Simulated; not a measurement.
# Na2C3: one candidate structure, part 2 of 4

Where does Na2C3 go from the start given, random cell with space group P321 (No. 150)?

DFT PBE, scalar-relativistic, plane waves, PAW. The steps go on from the part before.

### 3 Rough relaxation on the coarse mesh

The input, input.yaml:

```yaml
crystal:
  lattice:
    - [5.0695283492, 0.0, 0.0]
    - [-2.5347641746, 4.3903403356, 0.0]
    - [0.0, 0.0, 3.1892886149]
  atoms:
    - { symbol: Na, position: [0.3333333333, 0.6666666667, 0.0713299066] }
    - { symbol: Na, position: [0.6666666667, 0.3333333333, 0.9286700934] }
    - { symbol: C, position: [0.161903913, 0.0, 0.5] }
    - { symbol: C, position: [0.0, 0.161903913, 0.5] }
    - { symbol: C, position: [0.838096087, 0.838096087, 0.5] }
basis:
  ecutwfc: 420
kpoints:
  mp_grid: { grid: [6, 6, 6] }
hamiltonian:
  xc: pbe
scf:
  occupations: { method: gaussian, width: 0.1 }
  lower_state_search: "off"
output:
  forces: true
  stress: true
  eigenvalues: true
relax:
  adjacent_minimum: "off"
  f_tol: 0.04
  max_steps: 70
  cell: { stress_tol: 0.4 }
```

The run is started by

```bash
$ dft run input.yaml --threads 1 --pin off --max-ram 2560MiB --backend cpu --events-out ev --progress --plain --runs-dir out
```

Log:

```text
Warning: RAYON_NUM_THREADS=1 ignored (pool sized by the plan → 1); use --threads N
Engine: dft, aarch64-unknown-linux-gnu
Pseudopotentials: kind: paw
Pseudopotential: Na, paw, valence charge 9, recommended cutoff 420 eV (normal), Na.paw
Pseudopotential: C, paw, valence charge 4, recommended cutoff 420 eV (normal), C.paw
Functional definition: PBE
  parameter kappa = 0.804
  parameter beta = 0.06672455060314922
  exchange = pbe_x(kappa = kappa, mu = beta*pi^2/3)
  correlation = pbe_c(beta = beta)
Crystal: 5 atoms, lattice volume = 70.984 Å³
Basis set: ecut = 420 eV, 1361 PW (Γ), exchange–correlation on 72×72×48 points (8 copies of the dense FFT grid, shifted against one another)
Bands: 20, of which v1, the nominal top of the filled ones, is band 15 counted from 1 (14 counted from 0)
Symmetry: 6 space group operations
Space group: P321 (ITA 150), of the structure as read, at distance tolerance 4.1e-5 Å
k-points: 34 of 216 (time reversal used)
Non-local potential: Na, projectors of the file, l = 0: 3, l = 1: 2, l = 2: 1
Non-local potential: C, projectors of the file, l = 0: 2, l = 1: 2, l = 2: 1
PAW form: soft (Blöchl's): semilocal exchange-correlation on the pseudo side does not see the compensation charge
PAW one-centre angular grid: Na, 110 points (default); XC on 64 Gauss nodes
PAW one-centre angular grid: C, 110 points (default); XC on 64 Gauss nodes
Initial density: superposition of atomic densities (neutral atoms: chi_scale 0, normalization atom), corrected by the library's trained network
Initial wavefunctions: pseudopotential atomic-orbital guess
Functional: x = pbe(κ = 0.804, μ = 0.2195149727645171), c = pbe(β = 0.06672455060314922)
SCF iter   1: F=—  HF=-3721.504129 eV  |F-HF|=—  |Δ(HF+E_count)|=         —  Δρ=1.63e-2  dr2=2.04e-1  ethr=1.77e-3  ⟨swp⟩=5.6  Hψ=3165  notcnv=0
preconditioner: auto → none  [insulator: Δε(μ)=0.986 eV  Ē_g=8.790 eV  σ=0.100 eV  W_gap=1.00  n_scr=8 (ndim 8)  ℏωp=15.3 eV  f_vac=0.005  D(μ)=0.00/eV (n_scr^D=0)  ε∞_Penn≈4.0]
SCF iter   2: F=—  HF=-3721.437475 eV  |F-HF|=—  |Δ(HF+E_count)|=   6.67e-2  Δρ=6.82e-3  dr2=2.21e-2  ethr=6.81e-4  ⟨swp⟩=2.0  Hψ=1272  notcnv=0  defer=33
SCF iter   3: F=—  HF=-3721.434607 eV  |F-HF|=—  |Δ(HF+E_count)|=   2.87e-3  Δρ=1.99e-3  dr2=2.77e-3  ethr=7.36e-5  ⟨swp⟩=2.0  Hψ=885  notcnv=0  defer=33
SCF iter   4: F=—  HF=-3721.434269 eV  |F-HF|=—  |Δ(HF+E_count)|=   3.38e-4  Δρ=6.35e-4  dr2=1.20e-4  ethr=9.25e-6  ⟨swp⟩=2.0  Hψ=843  notcnv=0  defer=33
SCF iter   5: F=—  HF=-3721.434357 eV  |F-HF|=—  |Δ(HF+E_count)|=   8.82e-5  Δρ=8.13e-5  dr2=2.41e-6  ethr=4.01e-7  ⟨swp⟩=2.0  Hψ=849  notcnv=0  defer=33
SCF iter   6: F=—  HF=-3721.434357 eV  |F-HF|=—  |Δ(HF+E_count)|=   7.11e-8  Δρ=7.61e-6  dr2=2.34e-8  ethr=3.33e-10  ⟨swp⟩=7.1  Hψ=3229  notcnv=0
SCF iter   7: F=-3721.434357 eV  HF=-3721.434357 eV  |F-HF|=5.86e-10  |Δ(HF+E_count)|=   2.32e-8  Δρ=2.26e-6  dr2=1.62e-9  ethr=7.81e-11  ⟨swp⟩=1.9  Hψ=2058  notcnv=0
SCF 1 converged in 7 iterations: F = -3721.434357 eV  dr2 = 1.62e-9
relax step   1: F+E_penalty+E_count = -3721.43435683 eV  Δ(F+E_penalty+E_count) = +0.000e0 eV  max|allowed force component| = 3.863e-2 eV/Å  Δτ_max = 0.0000 Å  P = +0.108 GPa  Ω = 70.984 Å³  (7 SCF iters, dr2 threshold 1.00e-7 eV, accepted)
Crystal: 5 atoms, lattice volume = 71.117 Å³
Basis set: ecut = 420 eV, 1385 PW (Γ), exchange–correlation on 72×72×48 points (8 copies of the dense FFT grid, shifted against one another)
Initial density: handed on by an earlier stage of this run
Initial wavefunctions: those handed on with the density
iter 1 solved again at ethr=5.14e-6 eV; its pass at ethr=3.10e-3 eV (dr2=1.54e-3 eV) is discarded
SCF iter   1: F=—  HF=-3721.436280 eV  |F-HF|=—  |Δ(HF+E_count)|=         —  Δρ=1.96e-3  dr2=1.55e-3  ethr=5.14e-6  ⟨swp⟩=1.6  Hψ=3911  notcnv=0
preconditioner: auto → none  [insulator: Δε(μ)=0.877 eV  Ē_g=8.805 eV  σ=0.100 eV  W_gap=1.00  n_scr=8 (ndim 8)  ℏωp=15.3 eV  f_vac=0.016  D(μ)=0.00/eV (n_scr^D=0)  ε∞_Penn≈4.0]
SCF iter   2: F=—  HF=-3721.435864 eV  |F-HF|=—  |Δ(HF+E_count)|=   4.16e-4  Δρ=8.64e-4  dr2=2.36e-4  ethr=5.14e-6  ⟨swp⟩=2.1  Hψ=860  notcnv=0
SCF iter   3: F=—  HF=-3721.435823 eV  |F-HF|=—  |Δ(HF+E_count)|=   4.10e-5  Δρ=2.74e-4  dr2=4.03e-5  ethr=7.86e-7  ⟨swp⟩=3.0  Hψ=1123  notcnv=0
SCF iter   4: F=—  HF=-3721.435817 eV  |F-HF|=—  |Δ(HF+E_count)|=   6.07e-6  Δρ=5.07e-5  dr2=5.66e-7  ethr=1.34e-7  ⟨swp⟩=2.0  Hψ=877  notcnv=0
SCF iter   5: F=-3721.435817 eV  HF=-3721.435817 eV  |F-HF|=1.09e-9  |Δ(HF+E_count)|=   4.16e-7  Δρ=7.62e-6  dr2=1.91e-8  ethr=1.35e-9  ⟨swp⟩=5.2  Hψ=2724  notcnv=0
SCF 2 converged in 5 iterations: F = -3721.435817 eV  dr2 = 1.91e-8
relax step   2: F+E_penalty+E_count = -3721.43581748 eV  Δ(F+E_penalty+E_count) = -1.461e-3 eV  max|allowed force component| = 3.197e-2 eV/Å  Δτ_max = 0.0220 Å  P = +0.018 GPa  Ω = 71.117 Å³  energy of the carried Pulay correction = -2.238e-4 eV  (5 SCF iters, dr2 threshold 4.06e-7 eV, accepted)
Crystal: 5 atoms, lattice volume = 71.135 Å³
iter 1 solved again at ethr=7.07e-6 eV; its pass at ethr=3.10e-3 eV (dr2=2.12e-3 eV) is discarded
SCF iter   1: F=—  HF=-3721.439390 eV  |F-HF|=—  |Δ(HF+E_count)|=         —  Δρ=2.38e-3  dr2=2.19e-3  ethr=7.07e-6  ⟨swp⟩=3.0  Hψ=4074  notcnv=0
preconditioner: auto → none  [insulator: Δε(μ)=0.874 eV  Ē_g=8.801 eV  σ=0.100 eV  W_gap=1.00  n_scr=8 (ndim 8)  ℏωp=15.3 eV  f_vac=0.017  D(μ)=0.00/eV (n_scr^D=0)  ε∞_Penn≈4.0]
SCF iter   2: F=—  HF=-3721.438608 eV  |F-HF|=—  |Δ(HF+E_count)|=   7.82e-4  Δρ=1.05e-3  dr2=3.79e-4  ethr=7.07e-6  ⟨swp⟩=2.0  Hψ=932  notcnv=0
SCF iter   3: F=—  HF=-3721.438469 eV  |F-HF|=—  |Δ(HF+E_count)|=   1.39e-4  Δρ=8.94e-5  dr2=3.74e-6  ethr=1.26e-6  ⟨swp⟩=2.0  Hψ=888  notcnv=0
SCF iter   4: F=—  HF=-3721.438469 eV  |F-HF|=—  |Δ(HF+E_count)|=   6.97e-7  Δρ=3.72e-5  dr2=6.02e-7  ethr=1.67e-9  ⟨swp⟩=7.1  Hψ=3315  notcnv=0
SCF iter   5: F=-3721.438469 eV  HF=-3721.438469 eV  |F-HF|=2.76e-9  |Δ(HF+E_count)|=   2.48e-8  Δρ=1.30e-5  dr2=4.70e-8  ethr=1.67e-9  ⟨swp⟩=4.1  Hψ=2072  notcnv=0
SCF 3 converged in 5 iterations: F = -3721.438469 eV  dr2 = 4.70e-8
relax step   3: F+E_penalty+E_count = -3721.43846876 eV  Δ(F+E_penalty+E_count) = -2.651e-3 eV  max|allowed force component| = 3.050e-2 eV/Å  Δτ_max = 0.0324 Å  P = +0.171 GPa  Ω = 71.135 Å³  energy of the carried Pulay correction = -2.281e-4 eV  (5 SCF iters, dr2 threshold 5.00e-7 eV, accepted)
[... from here on, the SCF cycles and remarks between the steps are left out ...]
relax step   4: F+E_penalty+E_count = -3721.44873300 eV  Δ(F+E_penalty+E_count) = -1.026e-2 eV  max|allowed force component| = 1.344e-1 eV/Å  Δτ_max = 0.1953 Å  P = +0.952 GPa  Ω = 72.240 Å³  energy of the carried Pulay correction = -1.513e-3 eV  (6 SCF iters, dr2 threshold 5.00e-7 eV, accepted)
relax step   5: F+E_penalty+E_count = -3721.45253625 eV  Δ(F+E_penalty+E_count) = -3.803e-3 eV  max|allowed force component| = 2.145e-1 eV/Å  Δτ_max = 0.1826 Å  P = +1.520 GPa  Ω = 74.801 Å³  energy of the carried Pulay correction = -4.480e-3 eV  (6 SCF iters, dr2 threshold 5.00e-7 eV, accepted)
relax step   6: F+E_penalty+E_count = -3721.46855163 eV  Δ(F+E_penalty+E_count) = -1.602e-2 eV  max|allowed force component| = 1.024e-1 eV/Å  Δτ_max = 0.0650 Å  P = +0.848 GPa  Ω = 78.221 Å³  energy of the carried Pulay correction = -8.320e-3 eV  (6 SCF iters, dr2 threshold 5.00e-7 eV, accepted)
relax step   7: F+E_penalty+E_count = -3721.47279919 eV  Δ(F+E_penalty+E_count) = -4.248e-3 eV  max|allowed force component| = 4.966e-2 eV/Å  Δτ_max = 0.1724 Å  P = +0.336 GPa  Ω = 84.315 Å³  energy of the carried Pulay correction = -1.476e-2 eV  (6 SCF iters, dr2 threshold 5.00e-7 eV, accepted)
relax step   8: F+E_penalty+E_count = -3721.47417903 eV  Δ(F+E_penalty+E_count) = -1.380e-3 eV  max|allowed force component| = 5.283e-2 eV/Å  Δτ_max = 0.0607 Å  P = -0.058 GPa  Ω = 83.574 Å³  energy of the carried Pulay correction = -1.404e-2 eV  (5 SCF iters, dr2 threshold 5.00e-7 eV, accepted)
relax step   9: F+E_penalty+E_count = -3721.47431401 eV  Δ(F+E_penalty+E_count) = -1.350e-4 eV  max|allowed force component| = 1.590e-2 eV/Å  Δτ_max = 0.0228 Å  P = +0.023 GPa  Ω = 83.792 Å³  energy of the carried Pulay correction = -1.426e-2 eV  (5 SCF iters, dr2 threshold 1.74e-7 eV, accepted)
relax step  10: F+E_penalty+E_count = -3721.50849920 eV  Δ(F+E_penalty+E_count) = -3.419e-2 eV  max|allowed force component| = 2.062e-3 eV/Å  Δτ_max = 0.0000 Å  P = +0.502 GPa  Ω = 83.792 Å³  stress off target by 7.88e-1 GPa  SCF on the basis re-selected at this cell (its energy is not comparable with the rows above)  (6 SCF iters)
relax step  11: F+E_penalty+E_count = -3721.52027831 eV  Δ(F+E_penalty+E_count) = -1.178e-2 eV  max|allowed force component| = 4.297e-2 eV/Å  Δτ_max = 0.1292 Å  P = +0.409 GPa  Ω = 88.989 Å³  energy of the carried Pulay correction = -5.382e-3 eV  (6 SCF iters, dr2 threshold 5.00e-7 eV, accepted)
relax step  12: F+E_penalty+E_count = -3721.52301839 eV  Δ(F+E_penalty+E_count) = -2.740e-3 eV  max|allowed force component| = 5.668e-2 eV/Å  Δτ_max = 0.1179 Å  P = +0.122 GPa  Ω = 94.527 Å³  energy of the carried Pulay correction = -1.077e-2 eV  (6 SCF iters, dr2 threshold 5.00e-7 eV, accepted)
relax step  13: F+E_penalty+E_count = -3721.52315689 eV  Δ(F+E_penalty+E_count) = -1.385e-4 eV  max|allowed force component| = 2.586e-2 eV/Å  Δτ_max = 0.0061 Å  P = +0.064 GPa  Ω = 94.798 Å³  energy of the carried Pulay correction = -1.102e-2 eV  (5 SCF iters, dr2 threshold 2.01e-7 eV, accepted)
relax step  14: F+E_penalty+E_count = -3721.54569098 eV  Δ(F+E_penalty+E_count) = -2.253e-2 eV  max|allowed force component| = 1.628e-2 eV/Å  Δτ_max = 0.0000 Å  P = +0.340 GPa  Ω = 94.798 Å³  stress off target by 5.31e-1 GPa  SCF on the basis re-selected at this cell (its energy is not comparable with the rows above)  (5 SCF iters)
relax step  15: F+E_penalty+E_count = -3721.55258266 eV  Δ(F+E_penalty+E_count) = -6.892e-3 eV  max|allowed force component| = 8.633e-3 eV/Å  Δτ_max = 0.0949 Å  P = +0.182 GPa  Ω = 100.077 Å³  energy of the carried Pulay correction = -5.651e-3 eV  (6 SCF iters, dr2 threshold 5.00e-7 eV, accepted)
relax step  16: F+E_penalty+E_count = -3721.55310417 eV  Δ(F+E_penalty+E_count) = -5.215e-4 eV  max|allowed force component| = 2.632e-2 eV/Å  Δτ_max = 0.0729 Å  P = +0.017 GPa  Ω = 105.072 Å³  energy of the carried Pulay correction = -1.267e-2 eV  (6 SCF iters, dr2 threshold 4.18e-7 eV, accepted)
relax step  17: F+E_penalty+E_count = -3721.54745939 eV  Δ(F+E_penalty+E_count) = +5.645e-3 eV  max|allowed force component| = 9.847e-3 eV/Å  Δτ_max = 0.0597 Å  P = -0.040 GPa  Ω = 109.031 Å³  energy of the carried Pulay correction = -1.958e-2 eV  (8 SCF iters, accepted)
Basis set: ecut = 420 eV, 2097 PW (Γ), exchange–correlation on 80×80×60 points (8 copies of the dense FFT grid, shifted against one another)
iter 1 solved again at ethr=3.61e-7 eV; its pass at ethr=3.10e-3 eV (dr2=1.08e-4 eV) is discarded
SCF iter   1: F=—  HF=-3721.565941 eV  |F-HF|=—  |Δ(HF+E_count)|=         —  Δρ=7.64e-4  dr2=8.72e-5  ethr=3.61e-7  ⟨swp⟩=3.0  Hψ=4573  notcnv=0
preconditioner: auto → Resta (q_TF=auto, 2.200 Å⁻¹)  ε∞=3.5  [insulator: Δε(μ)=1.953 eV  Ē_g=7.869 eV  σ=0.100 eV  W_gap=1.00  n_scr=20 (ndim 8)  ℏωp=12.3 eV  f_vac=0.323  D(μ)=0.00/eV (n_scr^D=0)  ε∞_Penn≈3.5]
SCF iter   2: F=—  HF=-3721.571263 eV  |F-HF|=—  |Δ(HF+E_count)|=   5.32e-3  Δρ=4.02e-4  dr2=2.87e-5  ethr=2.91e-7  ⟨swp⟩=2.1  Hψ=1290  notcnv=0
SCF iter   3: F=—  HF=-3721.576643 eV  |F-HF|=—  |Δ(HF+E_count)|=   5.38e-3  Δρ=1.25e-4  dr2=3.55e-6  ethr=9.57e-8  ⟨swp⟩=2.0  Hψ=1122  notcnv=0
SCF iter   4: F=—  HF=-3721.577290 eV  |F-HF|=—  |Δ(HF+E_count)|=   6.47e-4  Δρ=3.23e-5  dr2=4.50e-7  ethr=1.18e-8  ⟨swp⟩=2.0  Hψ=900  notcnv=0
SCF iter   5: F=—  HF=-3721.577319 eV  |F-HF|=—  |Δ(HF+E_count)|=   2.84e-5  Δρ=3.80e-6  dr2=3.51e-8  ethr=1.50e-9  ⟨swp⟩=2.0  Hψ=1122  notcnv=0
SCF iter   6: F=—  HF=-3721.577319 eV  |F-HF|=—  |Δ(HF+E_count)|=   1.83e-7  Δρ=2.21e-6  dr2=1.43e-8  ethr=1.17e-10  ⟨swp⟩=2.0  Hψ=856  notcnv=0
SCF iter   7: F=—  HF=-3721.577319 eV  |F-HF|=—  |Δ(HF+E_count)|=   8.62e-9  Δρ=1.46e-6  dr2=6.44e-9  ethr=4.78e-11  ⟨swp⟩=2.0  Hψ=765  notcnv=0
SCF iter   8: F=-3721.577319 eV  HF=-3721.577319 eV  |F-HF|=9.60e-11  |Δ(HF+E_count)|=   3.20e-9  Δρ=7.70e-7  dr2=1.84e-9  ethr=1.07e-11  ⟨swp⟩=4.1  Hψ=2004  notcnv=0
SCF 18 converged in 8 iterations: F = -3721.577319 eV  dr2 = 1.84e-9
relax step  18: F+E_penalty+E_count = -3721.57731879 eV  Δ(F+E_penalty+E_count) = -2.986e-2 eV  max|allowed force component| = 2.210e-2 eV/Å  Δτ_max = 0.0000 Å  P = +0.096 GPa  Ω = 109.031 Å³  stress off target by 3.54e-1 GPa  SCF on the basis re-selected at this cell (its energy is not comparable with the rows above)  (8 SCF iters)
basis re-selected at this cell: Δ(F+E_penalty+E_count) = -2.986e-2 eV, ΔP = +0.136 GPa vs the last step (what re-selecting the basis moved, of the pressure what is left beyond the Pulay correction that the steps carried, after the strain that the cell walked since its last selection, with what the two solves' SCF thresholds leave and, on support functions, any second-order correction that the steps lacked; it is no measure of the basis error at this ecutwfc). The dense FFT grid was sized anew with the basis: this SCF ran on 40×40×30 points, the steps before it on 36×36×27, so part of this shift can come from that change (see relax.cell in the input reference). This SCF's stress stands 3.54e-1 GPa from its target on what of the cell is left free (relax.cell.stress_tol is 4.00e-1 GPa) and its largest allowed force component is 2.21e-2 eV/Å (relax.f_tol is 4.00e-2 eV/Å): within both
SCF converged after 8 iterations
Free energy (F): -3721.577319 eV
Harris-Foulkes:  -3721.577319 eV  (|F-HF|=9.60e-11)
Internal energy: -3721.577319 eV  (E = F + TS)
E sigma→0 (E₀):  -3721.577319 eV
Fermi energy:    1.967501 eV
--- Per-component energies (eV) ---
  E_band       = -520.290731
  E_kinetic    = 502.093635
  E_local      = -3588.960135  (includes V_loc(G=0)·N_el)
  E_nonlocal   = 313.366931
  E_hartree    = 1313.131589
  E_xc         = -220.063107
  E_vxc        = -275.627925  (∫ρ·V_xc dr)
  E_paw        = -822.388438  (= ΣΔE_a)
  E_vpaw       = -97.425245  (= ΣTr[D̂ρ^β])
  E_aug_tail   = -0.000055  (compensation charges beyond the density's cutoff)
  E_ewald      = -1218.757740
  E_smearing   = -0.000000  (= −TS)
  E_closure    = 0.000000  (closes the sum)
  Σ components = -3721.577319   (vs F -3721.577319, Δ=0.00e0)
--- Forces (eV/Å), atoms counted from 1 ---
  atom   1  Na    -0.00000000     0.00000000    -0.00232661
  atom   2  Na     0.00000000    -0.00000000     0.00232661
  atom   3  C     -0.02210240     0.00000000    -0.00000000
  atom   4  C      0.01105120    -0.01914124     0.00000000
  atom   5  C      0.01105120     0.01914124    -0.00000000
  max |Σ_I F_I| component: 2.26e-17 eV/Å
--- Stress (GPa, compression-positive) ---
       -0.032929      -0.000000       0.000000
       -0.000000      -0.032929       0.000000
        0.000000       0.000000       0.353834
  P = ⅓ Tr σ = 0.0960 GPa (0.960 kbar)
--- Band table (eV; the first three rows and the last of 34) ---
  k-point 0: bands = ["-49.9485", "-49.9412", "-21.9477", "-21.9424", "-21.8587", "-21.8587", "-21.8085", "-21.8085", "-15.6617", "-5.1188", "-5.1188", "-2.5037", "-2.4044", "0.6651", "0.6651", "4.7162", "5.1401", "5.1401", "7.0872", "8.6177"]
  k-point 1: bands = ["-49.9485", "-49.9412", "-21.9490", "-21.9431", "-21.8585", "-21.8585", "-21.8085", "-21.8085", "-15.6558", "-5.1027", "-5.1026", "-2.6678", "-2.2939", "0.6962", "0.6976", "4.6555", "4.9165", "4.9203", "7.2972", "8.6241"]
  k-point 2: bands = ["-49.9484", "-49.9411", "-21.9514", "-21.9446", "-21.8582", "-21.8582", "-21.8084", "-21.8084", "-15.6439", "-5.0699", "-5.0698", "-2.8802", "-2.1764", "0.7632", "0.7648", "4.5150", "4.5215", "4.5247", "7.8733", "8.3855"]
  k-point 33: bands = ["-49.9448", "-49.9448", "-21.9499", "-21.9499", "-21.8703", "-21.8327", "-21.8327", "-21.7986", "-15.6223", "-5.2326", "-5.2326", "-2.8567", "-1.3406", "0.7908", "0.7908", "3.3126", "3.3126", "7.3560", "7.3560", "7.6814"]
--- Relaxed structure (15 steps of the walk, 15 accepted, 3 SCFs on fresh bases) ---
  F+E_penalty+E_count = -3721.57731879 eV   max|allowed force component| = 2.210e-2 eV/Å   (the final SCF, on the basis selected at the relaxed cell)
  cell:  # Å, volume = 109.0305 Å³
    - [5.422965004458358, -2.95475634530082e-32, -7.72990881416881e-17]
    - [-2.711482502229179, 4.69642545769493, 5.149455626281757e-17]
    - [-4.862959328192624e-17, 9.331042245146458e-18, 4.28098755468083]
  atoms:
    - { symbol: Na, position: [0.33333333333333326, 0.6666666666666667, 0.41631684020377685] }
    - { symbol: Na, position: [0.6666666666666669, 0.3333333333333333, 0.5836831597962232] }
    - { symbol: C, position: [0.15152810676419173, -9.507641879641996e-20, 0.5] }
    - { symbol: C, position: [-9.890825556138432e-18, 0.1515281067641917, 0.5] }
    - { symbol: C, position: [0.8484718932358086, 0.8484718932358084, 0.5] }
```

It took 1.9 min on 1 thread of Arm Neoverse V1, shared host; peak memory 0.37 GiB.

Step by step:

```csv
step,E - E(step 1) (eV/cell),largest force component (eV/Å),pressure (GPa),volume (Å³)
1,0.0000,0.0386,0.11,70.98
2,-0.0015,0.0320,0.02,71.12
3,-0.0041,0.0305,0.17,71.13
4,-0.0144,0.1344,0.95,72.24
5,-0.0182,0.2145,1.52,74.80
6,-0.0342,0.1024,0.85,78.22
7,-0.0384,0.0497,0.34,84.31
8,-0.0398,0.0528,-0.06,83.57
9,-0.0400,0.0159,0.02,83.79
10,-0.0741,0.0021,0.50,83.79
11,-0.0859,0.0430,0.41,88.99
12,-0.0887,0.0567,0.12,94.53
13,-0.0888,0.0259,0.06,94.80
14,-0.1113,0.0163,0.34,94.80
15,-0.1182,0.0086,0.18,100.08
16,-0.1187,0.0263,0.02,105.07
17,-0.1131,0.0098,-0.04,109.03
18,-0.1430,0.0221,0.10,109.03
```

Step 1 is the start. Steps 10, 14, 18 each repeat the geometry before them on a plane-wave basis chosen anew, so the energy can jump there without any move. The walk judges its steps with a correction for the finite basis (Pulay term) that this column leaves out, so accepted steps can climb here and lower ones be refused.

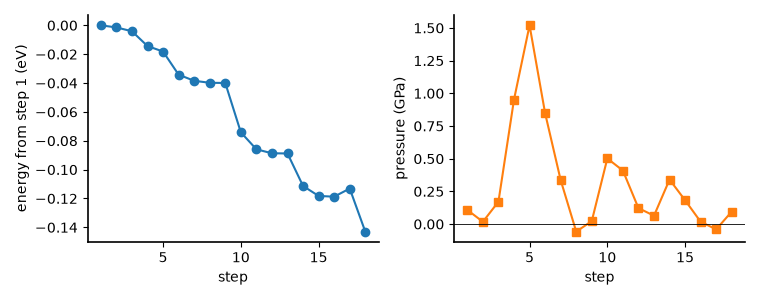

Energy and pressure along the relaxation.

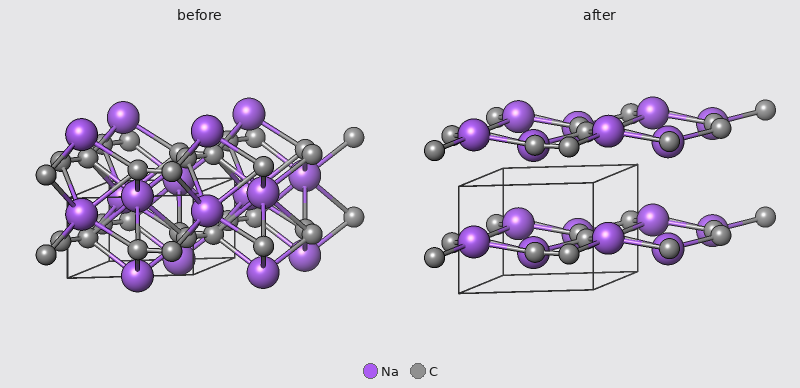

The structure before (left) and after (right) the relaxation, drawn at the same scale.

|  | before | after | change |
| --- | --- | --- | --- |
| a (Å) | 5.070 | 5.423 | +7.0 % |
| b (Å) | 5.070 | 5.423 | +7.0 % |
| c (Å) | 3.189 | 4.281 | +34.2 % |
| volume (Å³/atom) | 14.20 | 21.81 | +53.6 % |
| shortest distance (Å) | 1.422 | 1.423 | +0.1 % |
| space group (0.01 Å) | P321 | P321 | same |

Forces and stress were held to the start's 6 operations: a distortion of lower symmetry was not tested.

(Part 2 of 4 ends here.)
